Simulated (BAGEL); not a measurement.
# SF2 (sulfur difluoride), step by step

We compute a single-point energy (HF/6-31G*), then a single-point energy (NEVPT2(2,2)/6-31G*), then a single-point energy (CASPT2(2,2)/6-31G*) of SF2 (sulfur difluoride). 

The calculation is run with BAGEL 1.2.2.

1 further run of the same task is left out (it didn't finish).

### 1 The system as given

SF2 has 3 atoms, charge 0, and is taken as a singlet. As SMILES, `FSF`. Geometry: relaxed at PBE0-D4/def2-TZVP.

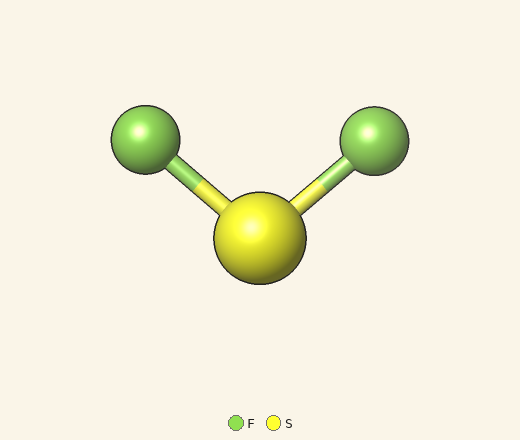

The structure, seen from a chosen angle (fluorine green, sulfur yellow).

### 2 A single-point energy at HF/6-31G(d) (density fitting with svp-jkfit, spherical functions) (run 1)

File input.json:

```json
{ "bagel" : [

{
  "title" : "molecule",
  "basis" : "6-31gs.json",
  "df_basis" : "svp-jkfit",
  "angstrom" : "true",
  "geometry" : [
    { "atom" : "F", "xyz" : [       0.440163,       1.116472,       0.365415 ] },
    { "atom" : "S", "xyz" : [      -0.601990,       0.126530,      -0.315250 ] },
    { "atom" : "F", "xyz" : [       0.161840,      -1.242970,      -0.050150 ] }
  ]
},

{ "title" : "hf", "charge" : 0 },

{ "title" : "print", "file" : "orbitals.molden", "orbitals" : "true" }

]}
```

The basis set 6-31G* is read from a file made from the Basis Set Exchange's data (not shown).

On the command line:

```bash
$ BAGEL_NUM_THREADS=1 BAGEL input.json > input.out
```

What it wrote:

```text
* using 1 threads per process

  ===============================================================
  ===============================================================

  *** Geometry ***

  { "atom" : "F", "xyz" : [      0.831788,      2.109826,      0.690534 ] },
  { "atom" : "S", "xyz" : [     -1.137596,      0.239107,     -0.595736 ] },
  { "atom" : "F", "xyz" : [      0.305833,     -2.348873,     -0.094770 ] },

  Number of auxiliary basis functions:      282

  Since a DF basis is specified, we compute 2- and 3-index integrals:
    o Being stored without compression. Storage requirement is 0.005 GB

  Number of basis functions:       46
  Number of electrons      :       34

    * METHOD: MOLECULE                             0.06

  *** RHF ***

  === Nuclear Repulsion ===
   113.5998838338

      * DIIS with orbital gradients will be used.

  === RHF iteration (6-31gs.json) ===
      0       -596.14464279          0.03042678           0.01
      1       -596.23908939          0.02074796           0.01
      2       -596.30718533          0.00130421           0.01
      3       -596.30789111          0.00037043           0.01
      4       -596.30795092          0.00011668           0.01
      5       -596.30795945          0.00001921           0.01
      6       -596.30795965          0.00000346           0.01
      7       -596.30795966          0.00000053           0.01
      8       -596.30795966          0.00000016           0.01
      9       -596.30795966          0.00000008           0.01
     10       -596.30795966          0.00000002           0.01
     11       -596.30795966          0.00000001           0.01
    * SCF iteration converged.

    * Permanent dipole moment:
           (    0.551519,    -0.115852,     0.288828) a.u.

    * METHOD: HF                                   0.21

    * METHOD: PRINT                                0.01

  ===============================================================
```

It took 0.41 s on 1 thread of Arm Neoverse V1, shared host; peak memory 0.14 GiB.

### 3 A single-point energy at NEVPT2(2,2)/6-31G(d) (density fitting with svp-jkfit, spherical functions) (run 2)

File job.json:

```json
{ "bagel": [

{
  "title": "molecule",
  "basis": "6-31gs.json",
  "df_basis": "svp-jkfit",
  "angstrom": "true",
  "geometry": [
    { "atom": "F", "xyz": [    0.440163,    1.116472,    0.365415 ] },
    { "atom": "S", "xyz": [   -0.601990,    0.126530,   -0.315250 ] },
    { "atom": "F", "xyz": [    0.161840,   -1.242970,   -0.050150 ] }
  ]
},
{ "title": "hf" },
{ "title": "casscf", "nstate": 1, "nact": 2, "nclosed": 16, "active": [8, 19], "maxiter": 200, "natocc": "true" },
{ "title": "nevpt2", "nstate": 1, "nact": 2, "nclosed": 16, "active": [8, 19], "maxiter": 200, "natocc": "true", "ncore": 7 },
{ "title": "print", "file": "orbitals.molden", "orbitals": "true" }

]}
```

The basis set 6-31G* is read from a file made from the Basis Set Exchange's data (not shown).

On the command line:

```bash
$ BAGEL_NUM_THREADS=1 BAGEL job.json > job.out
```

What it wrote:

```text
* using 1 threads per process

  ===============================================================
  ===============================================================

  *** Geometry ***

  { "atom" : "F", "xyz" : [      0.831788,      2.109826,      0.690534 ] },
  { "atom" : "S", "xyz" : [     -1.137596,      0.239107,     -0.595736 ] },
  { "atom" : "F", "xyz" : [      0.305833,     -2.348873,     -0.094770 ] },

  Number of auxiliary basis functions:      282

  Since a DF basis is specified, we compute 2- and 3-index integrals:
    o Being stored without compression. Storage requirement is 0.005 GB

  Number of basis functions:       46
  Number of electrons      :       34

    * METHOD: MOLECULE                             0.06

  *** RHF ***

[... 11 lines left out ...]
    * SCF iteration converged.
[... 1 line left out ...]
    * Permanent dipole moment:
[... 27 lines left out ...]
    * Second-order optimization converged. *
[... 1 line left out ...]
     guess   0:   closed 1.                   open ..

  === FCI iteration ===

      0  0      -596.30784187     6.47e-02      0.00
      1  0      -596.31721778     3.23e-03      0.00
      2  0 *    -596.31725987     1.21e-15      0.00

     * ci vector, state   0, <S^2> = 0.0000
       2.     0.9973583031
       .2    -0.0726389376

    * METHOD: CASSCF                               0.97

    * freezing 7 orbitals

  === DF-NEVPT2 calculation ===

    * 3-index integral transformation done
    * assembly done

      NEVPT2 correlation energy:   -0.4570047387      0.03

          (+0)     -0.2983915840
          (+0)'    -0.0462924393
          (+1)     -0.0474652755
          (+1)'    -0.0000000000
          (+2)     -0.0041856116
          (-1)     -0.0571029868
          (-1)'     0.0000000000
          (-2)     -0.0035668414

      NEVPT2 total energy:       -596.7742646079

    * METHOD: NEVPT2                               0.05

    * METHOD: PRINT                                0.01

  ===============================================================
```

It took 1.4 s on 1 thread of Arm Neoverse V1, shared host; peak memory 0.14 GiB.

### 4 The energy at CASPT2(2,2)/6-31G(d) (density fitting with svp-jkfit, spherical functions) (run 3)

Edit input.json of step 2 so:

```diff
@@ -16,3 +16,7 @@
 
-{ "title" : "print", "file" : "orbitals.molden", "orbitals" : "true" }
+{ "title" : "casscf", "nstate" : 1, "nact" : 2, "nclosed" : 16, "charge" : 0, "active" : [8, 19], "maxiter" : 200, "natocc" : "true" },
+
+{ "title" : "print", "file" : "orbitals.molden", "orbitals" : "true" },
+
+{ "title" : "smith", "method" : "caspt2", "ms" : "true", "xms" : "true", "sssr" : "true", "shift" : 0.2, "shift_imag" : "true", "ncore" : 7 }
```

The basis set 6-31G* is read from a file made from the Basis Set Exchange's data (not shown).

On the command line:

```bash
$ BAGEL_NUM_THREADS=1 BAGEL input.json > input.out
```

What it wrote:

```text
* using 1 threads per process

  ===============================================================
  ===============================================================

  *** Geometry ***

  { "atom" : "F", "xyz" : [      0.831788,      2.109826,      0.690534 ] },
  { "atom" : "S", "xyz" : [     -1.137596,      0.239107,     -0.595736 ] },
  { "atom" : "F", "xyz" : [      0.305833,     -2.348873,     -0.094770 ] },

  Number of auxiliary basis functions:      282

  Since a DF basis is specified, we compute 2- and 3-index integrals:
    o Being stored without compression. Storage requirement is 0.005 GB

  Number of basis functions:       46
  Number of electrons      :       34

    * METHOD: MOLECULE                             0.06

  *** RHF ***

[... 11 lines left out ...]
    * SCF iteration converged.
[... 1 line left out ...]
    * Permanent dipole moment:
[... 27 lines left out ...]
    * Second-order optimization converged. *
[... 9 lines left out ...]
     * ci vector, state   0, <S^2> = 0.0000
[... 16 lines left out ...]
    * Zeroth order energy : state  0       -1.7468333946
[... 4 lines left out ...]
       #      aibj      arbs      arbi      airj      risj      airs      arst      rist         Etot      error   time
[... 10 lines left out ...]
      ------------------------------------------------------------------------------------------------------------------

    * CASPT2 energy : state  0     -596.7727044750
        w/o shift correction       -596.7712147293
        reference weight              0.8915323095

    * METHOD: SMITH                                0.16

  ===============================================================
```

Wall time 1.5 s (1 thread of Arm Neoverse V1, shared host); peak memory 0.14 GiB.

### 5 Summary of results

| quantity | value |
| --- | --- |
| run 1, HF/6-31G*: total energy | -596.30796 Eh |
| run 1, HF/6-31G*: dipole moment | 1.61 D |
| run 1, HF/6-31G*: HOMO energy | -10.65 eV |
| run 1, HF/6-31G*: LUMO energy | 2.89 eV |
| run 1, HF/6-31G*: HOMO–LUMO gap | 13.54 eV |
| run 2, NEVPT2(2,2)/6-31G*: total energy | -596.77426 Eh |
| run 3, CASPT2(2,2)/6-31G*: total energy | -596.77270 Eh |
